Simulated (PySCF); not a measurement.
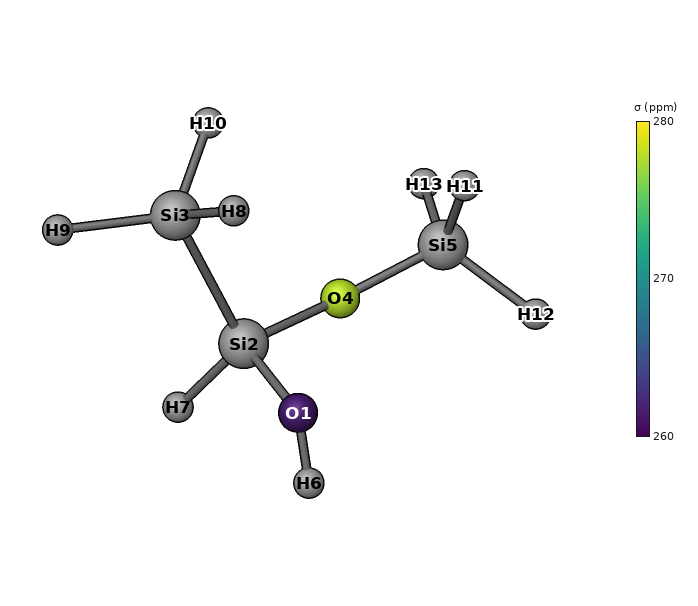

Atoms are coloured by their isotropic NMR shieldings (O only, the others grey). Geometry: a frame of a GFN2-xTB molecular-dynamics simulation, not a minimum. Method: GIAO PBE0/pcSseg-1 NMR shielding, non-relativistic, gas phase (PySCF 2.14.0).

Give the isotropic NMR shieldings of the O atoms atom by atom.

```json
{"atom": "O1", "σ (ppm)": "261.6"}
{"atom": "O4", "σ (ppm)": "277.8"}
```

Time and hardware: the PBE0/pcSseg-1 NMR shielding run behind this (13 atoms in its input) took 34 s of wall time on one thread (processor not recorded).
